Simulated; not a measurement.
# Barriers and T(E) in SiC/Be2C/TaC, part 3 of 5

Aim: where the metal's Fermi level sits in the semiconductor's gap in SiC/Be2C/TaC, and what the stack passes. The semiconductor is SiC zinc blende(111), undoped, with its far face capped by hydrogen, and the metal is TaC rock salt(111), with Be2C fluorite(111) between them (whole trilayers). After relaxation the nearest pair at the metal is C–Be at 2.22 Å, at a slant. The common net has a side of 3.097 Å, which strains the semiconductor by +0.0 %, the layer between by +1.1 % and the metal by -2.2 %, against typed lattice constants near PBE's. The first steps treat the bulk crystals alone.

PBE DFT, plane waves, PAW files (the session's first sound run).

So far. Step 4 (Relaxation): The largest force component on a free atom ends at 0.033 eV/Å. The work functions of the outer faces are 3.08 and 6.98 eV.

## (5) The contact's transmission, atomic planes in the barrier 6, gap between the electrodes 7.66 Å

This step: PBE DFT, plane waves, PAW files; ballistic transmission by layer matching between semi-infinite leads.

System of this step: SiC/Be2C/TaC. The cell holds 34 atoms: 16 C, 7 Si, 4 Be, 6 Ta and 1 H. Cell: a = 3.097 Å, b = 3.097 Å, c = 54.169 Å, α = 90.0°, β = 90.0°, γ = 120.0°. Regions: left electrode, 14 atoms (7 C and 7 Si); barrier, 6 atoms (4 Be and 2 C); right electrode, 13 atoms (7 C and 6 Ta). Vacuum lies along c.

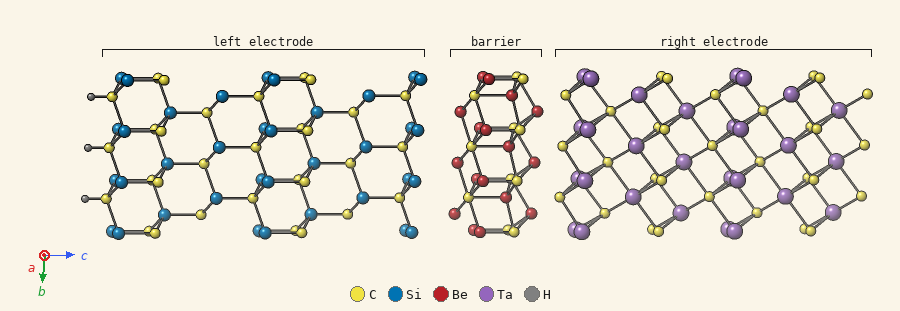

The cell of this step (carbon yellow, silicon blue, beryllium red, tantalum purple, hydrogen grey). Bonds to atoms that aren't drawn are left out. 1×3×1 cells are drawn. Some periodic images of atoms are drawn too.

The semiconductor is one lead and the metal the other. The lead's open channels mark its band edges against the Fermi level.

Contents of input.yaml:

```yaml
crystal:
  lattice:
    - [3.097, 0.0, 0.0]
    - [-1.5485, 2.6820806755, 0.0]
    - [0.0, 0.0, 54.1692280286]
  atoms:
    - { symbol: C, position: [0.66666667, 0.33333333, 0.1495313907] }
    - { symbol: Si, position: [0.0, 0.0, 0.1612005497] }
    - { symbol: C, position: [0.0, 0.0, 0.1962123666] }
    - { symbol: Si, position: [0.33333333, 0.66666667, 0.2078815256] }
    - { symbol: C, position: [0.33333333, 0.66666667, 0.2428933426] }
    - { symbol: Si, position: [0.66666667, 0.33333333, 0.2545625016] }
    - { symbol: C, position: [0.66666667, 0.33333333, 0.2895743185] }
    - { symbol: Si, position: [0.0, 0.0, 0.3012434775] }
    - { symbol: C, position: [0.0, 0.0, 0.3362552945] }
    - { symbol: Si, position: [0.33333333, 0.66666667, 0.3479244535] }
    - { symbol: C, position: [0.33333333, 0.66666667, 0.3829362704] }
    - { symbol: Si, position: [0.66666667, 0.33333333, 0.3946054294] }
    - { symbol: C, position: [0.66666667, 0.33333333, 0.4297708953] }
    - { symbol: Si, position: [0.0, 0.0, 0.441244259] }
    - { symbol: Be, position: [0.33333333, 0.66666667, 0.485066018] }
    - { symbol: C, position: [0.66666667, 0.33333333, 0.4954367833] }
    - { symbol: Be, position: [0.0, 0.0, 0.5064052154] }
    - { symbol: Be, position: [0.66666667, 0.33333333, 0.531238047] }
    - { symbol: C, position: [0.0, 0.0, 0.5389862872] }
    - { symbol: Be, position: [0.33333333, 0.66666667, 0.5583170886] }
    - { symbol: C, position: [0.66666667, 0.33333333, 0.582622346] }
    - { symbol: Ta, position: [0.0, 0.0, 0.6037248369] }
    - { symbol: C, position: [0.33333333, 0.66666667, 0.6285011406] }
    - { symbol: Ta, position: [0.66666667, 0.33333333, 0.6527285607] }
    - { symbol: C, position: [0.0, 0.0, 0.6769559808] }
    - { symbol: Ta, position: [0.33333333, 0.66666667, 0.7011834008] }
    - { symbol: C, position: [0.66666667, 0.33333333, 0.7254108209] }
    - { symbol: Ta, position: [0.0, 0.0, 0.749638241] }
    - { symbol: C, position: [0.33333333, 0.66666667, 0.7738656611] }
    - { symbol: Ta, position: [0.66666667, 0.33333333, 0.7980930811] }
    - { symbol: C, position: [0.0, 0.0, 0.8223205012] }
    - { symbol: Ta, position: [0.33333333, 0.66666667, 0.8465479213] }
    - { symbol: C, position: [0.66666667, 0.33333333, 0.8707753414] }
    - { symbol: H, position: [0.66666667, 0.33333333, 0.1292246586] }
kpoints:
  mp_grid: { grid: [12, 12, 1] }
scf:
  occupations: { method: fermi_dirac, width: 0.1 }
  max_iter: 150
hamiltonian:
  xc: pbe
efield:
  axis: 3
  dipole_correction: true
output:
  transmission:
    kmesh: [18, 18]
    e_range: [-2.5, 2.5]
    de: 0.05
    leads: [[5, 7], [26, 28]]
  dos: { projected: true, e_range: [-6, 5], de: 0.05 }
  write_potential: true
  write_density: true
  volumetric_format: npy
  elf: true
```

Run with:

```bash
$ dft run input.yaml --threads 4 --pin off --max-ram 16384MiB --backend cpu --events-out ev --progress --plain --runs-dir out
```

Numbers of over 12 decimals in the logs are rounded to 6 here.

What it wrote:

```text
[...]
Crystal: 34 atoms, lattice volume = 449.951 Å³
Basis set: ecut = 420 eV, 8773 PW (Γ)
Bands: 124, of which v1, the nominal top of the filled ones, is band 90 counted from 1 (89 counted from 0)
Symmetry: 6 space group operations
[...]
k-points: 19 of 144 (time reversal used)
[...]
SCF iter   1: F=—  HF=-68449.963864 eV  |F-HF|=—  |Δ(HF+E_count)|=         —  Δρ=1.06e-2  dr2=8.79e1  ethr=1.77e-3  p=-0.237 e·Å  D=-9.53e-2 V/Å  ΔV_dip=5.16 eV  dr2_dipole=5.72e1  V_vac-E_F(+/−)=6.40/1.20 eV  ⟨swp⟩=9.0  Hψ=13177  notcnv=0  defer=108
[...]
SCF iter  15: F=-68449.053460 eV  HF=-68449.053460 eV  |F-HF|=2.35e-8  |Δ(HF+E_count)|=   5.02e-9  Δρ=2.03e-6  dr2=4.13e-8  ethr=5.59e-11  p=-0.152 e·Å  D=-6.11e-2 V/Å  ΔV_dip=3.31 eV  dr2_dipole=4.60e-10  V_vac-E_F(+/−)=6.66/3.35 eV  ⟨swp⟩=19.4  Hψ=10550  notcnv=0
WARN: efield: at this solve's end the planar-averaged density reaches 2.45e-5 e/Å³ inside the ramp window [0.9315, 0.0685] (bound 1e-5 e/Å³); by the running means of the window's planes the mean density over a ramp is at most 2.30e-5 e/Å³, which is held to the bound (the quickstart, § The vacuum guard, A window that rings); the window's nearer edge stands 3.29 Å from this solve's nearest atom along the axis. Its work [...]
SCF 1 converged in 15 iterations: F = -68449.053460 eV  dr2 = 4.13e-8
[...]
transmission: 155 of 1517 steps passed
transmission: 307 of 1517 steps passed
[...]
transmission: 1517 of 1517 steps passed
WARN: The output density's exchange-correlation potential varies sharply where the density is thin. Do not read a vacuum level from v_tot or v_xc, or from such a field of the output density. On a cell that repeats whose density bears no net charge and no dipole along the vacuum's axis use v_es (v_loc + v_h of the components); under efield.dipole_correction with no amplitude use v_es + v_field, which holds any externa [...]
SCF converged after 15 iterations
Free energy (F): -68449.053460 eV
[...]
Internal energy: -68448.801371 eV  (E = F + TS)
E sigma→0 (E₀):  -68448.927416 eV
Entropy (-TS):   -0.252089 eV (-7.414 meV/atom)
Fermi energy:    8.771404 eV
Dipole field:    D = -0.061067 V/Å  (p = -0.151848 e·Å, saw-weighted, corrected)
Work function:   Φ+ = 6.6610 eV   Φ− = 3.3533 eV
[...]
Vacuum region:   at the solve's end the planar-averaged density reaches 2.45e-5 e/Å³ inside the ramp window [0.9315, 0.0685] (bound 1e-5 e/Å³); by the running means of the window's planes the mean density over a ramp is at most 2.30e-5 e/Å³, which is held to the bound (the quickstart, § The vacuum guard, A window that rings)
[...]
--- Band table (eV; the first three rows and the last of 19) ---
  k-point 0: bands = [... 86 lower, 8.6402, 8.6402, 8.9877, 9.2078, 9.2078, 9.4141, 9.4141, 9.5293, ... 30 higher]
  k-point 1: bands = [... 86 lower, 8.6735, 8.7859, 9.0095, 9.2983, 9.3073, 9.3927, 9.6395, 9.7090, ... 30 higher]
  k-point 2: bands = [... 86 lower, 8.1479, 8.3557, 8.7118, 8.9048, 9.0238, 9.5231, 9.6217, 9.7971, ... 30 higher]
  k-point 18: bands = [... 86 lower, 8.1023, 8.1486, 8.8642, 9.8442, 9.8521, 9.8837, 10.2356, 10.4513, ... 30 higher]
--- Transmission ---
  basis      : 73 plane waves across, 41 finite elements along
  points     : 37, standing for a mesh of 18 x 18
  energies   : 101 from -2.500000 to 2.500000 eV about the Fermi level, 0.050000 eV apart; the leads are filled to 0.000000 eV, and channels, transmission and decay are at 0.000000 eV
  crystal 0  : C1Si1, at the sites [5, 7], period 2.5287 Å, over 17.70 Å; its Hamiltonian steps by up to 13.0 meV
    offset         : up to 0.0000 Å between an atom of the period and one for which it stands
    channels       : 0.000000e0 a spin
    conductance    : none, the energies end too early or step too widely for 300 K: set another output.transmission.e_range or a lower de, or, where they end at an eighth of basis.ecutwfc, a higher one
    slowest decay  : 0.1812 /Å at (0.5000, 0.0000)
  crystal 1  : C1Ta1, at the sites [26, 28], period 2.6248 Å, over 14.44 Å; its Hamiltonian steps by up to 71.7 meV: too much for a lead, lay more layers or, if its atoms are ordered, name the step of that order
[...]
channels       : 1.203704e0 a spin
[...]
slowest decay  : 0.3066 /Å at (0.3333, 0.3333)
  junction   : crystal 0 to crystal 1, 16.95 to 38.11 Å
    transmission   : 0.000000e0 a spin
[...]
```

Elapsed: 3.1 min, on 4 threads of Arm Neoverse V1, shared host; peak memory 2.1 GiB.

This step gave:

| Quantity | Value |
| --- | --- |
| free energy | -68449.0535 eV |
| Fermi energy | 8.771 eV |
| level to which the leads are filled | 0 eV from the Fermi level |
| transmission at the Fermi level (a spin, zone mean) | 0 |
| channels of the lower lead | 0 |
| channels of the upper lead | 1.204 |
| potential step in the lower lead | 13 meV |
| potential step in the upper lead | 71.7 meV |

One spin. The transmission, zone mean by energy, zero at the Fermi level:

```csv
energy (eV),"transmission, zone mean"
-2.5000,0.0944
-2.2500,0.0440
-2.0500,0.0537
-2.0000,0.0429
-1.8500,0.0504
-1.7500,0.0424
-1.6000,0.0674
-1.5000,0.0188
-1.2500,0.0197
-1.0000,0.0113
-0.7500,0
-0.5000,0
-0.2500,0
0.0000,0
0.2500,0
0.5000,0
0.7500,0.00124
1.0000,0.00330
1.2500,0.00615
1.5000,0.00956
1.7500,0.0152
2.0000,0.0229
2.0500,0.0275
2.2500,0.0270
2.4000,0.0453
2.5000,0.0374
```

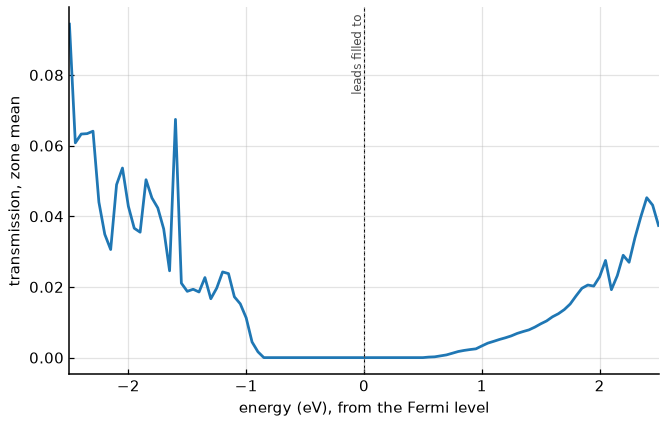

Transmission, zone mean, plotted against energy.

One spin. The open channels, zone mean by energy, zero at the Fermi level:

```
energy (eV)  lower lead  upper lead
    -2.5000        1.52       0.481
    -2.2500        1.37       0.352
    -2.0000        1.21       0.333
    -1.7500       0.824       0.398
    -1.5000       0.583       0.627
    -1.2500       0.361       0.793
    -1.0000       0.157       0.861
    -0.7500           0       0.972
    -0.5000           0        1.06
    -0.2500           0        1.11
     0.0000           0        1.20
     0.2500           0        1.33
     0.5000           0        1.39
     0.7500      0.0648        1.43
     1.0000       0.120        1.65
     1.2500       0.176        1.78
     1.5000       0.213        1.65
     1.7500       0.306        1.82
     2.0000       0.343        2.10
     2.2500       0.472        2.12
     2.5000       0.602        2.18
```

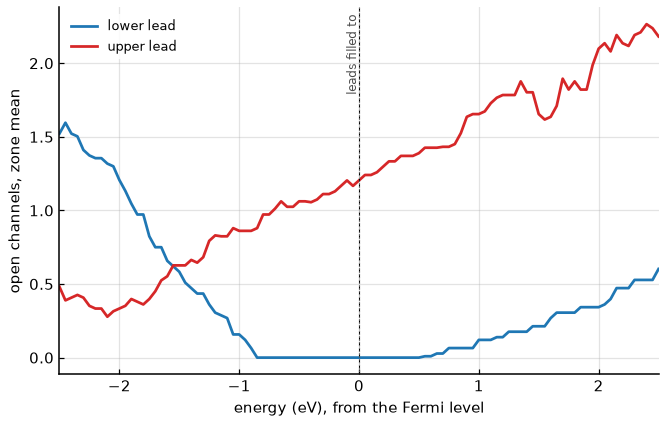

Open channels, zone mean, plotted against energy.

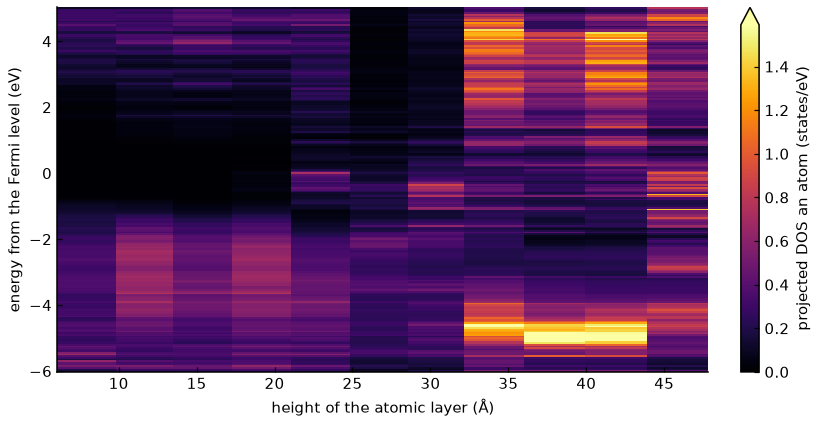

Projected DOS an atom over height of the atomic layer and energy from the Fermi level. Layers: H C Si C Si C Si C Si C Si C Si C Si Be C Be BeC Be C Ta C Ta C Ta C Ta C Ta C Ta C; projections on atoms miss part of the total, and the computed bands can run out at the top of the range; a column is the mean of 3 neighbouring layers, the last of those left over.

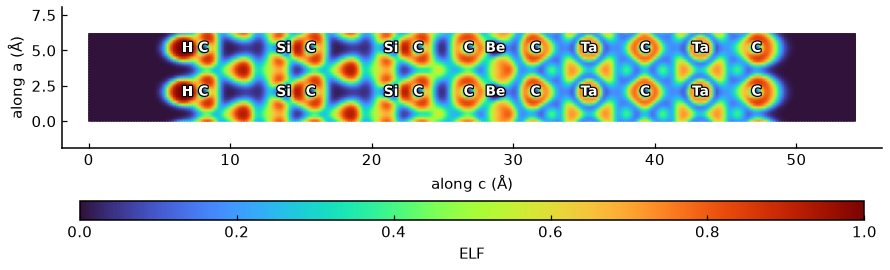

ELF in the ca plane at fractional y = 0.333, with atoms of C and Si and Be and Ta and H within 0.2 Å of it. It is the smooth field of the valence electrons, not physical close to the nuclei.

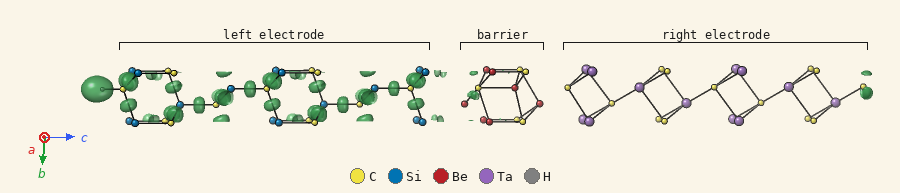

Surface of ELF = 0.85. Bonds to atoms that aren't drawn are left out. H lies hidden behind other atoms in this view.

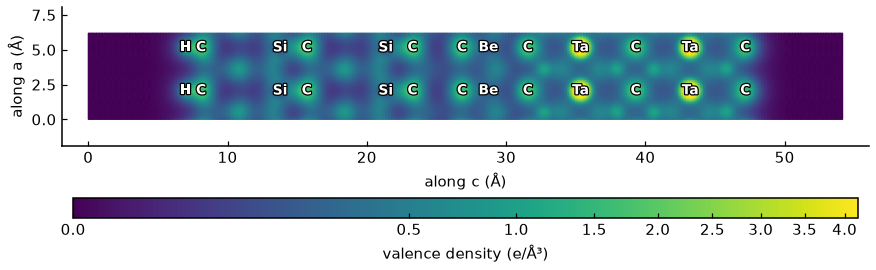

Valence density in the ca plane at fractional y = 0.333, with atoms of C and Si and Be and Ta and H within 0.2 Å of it. It is the smooth field of the valence electrons, not physical close to the nuclei. The colour scale is stretched toward low values.

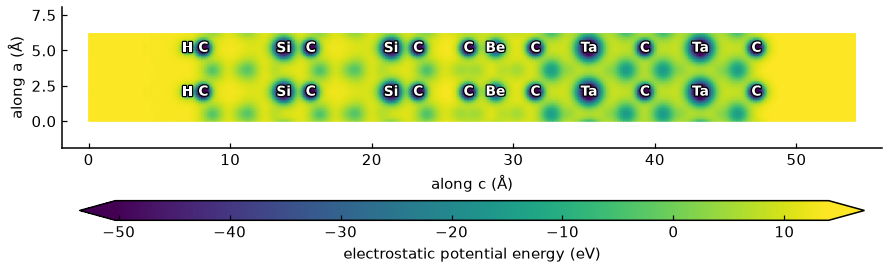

Electrostatic potential energy in the ca plane at fractional y = 0.333, with atoms of C and Si and Be and Ta and H within 0.2 Å of it. With pseudopotentials it is smooth inside the atoms' cores, unlike the true potential.

The semiconductor's channels close between -0.90 and +0.55 eV. In the worse lead the potential repeats within 72 meV, which the program flags as too much for a lead, so the metal lead, which has this step, is on the short side. At one or more of this run's solves the program warned of density in the dipole ramp over its bound, where dipole, forces and levels can be off.

[end of part 3 of 5]

[Logs are printed without paths, hosts, clocks, repeated set-up lines and the standing remarks that a program may print on its own settings, such as how far it seeks lower states.]

[Hosts, paths, dates, database ids (printed as entryN), source tags and the programs' standing remarks are cut or masked in the printed files.]
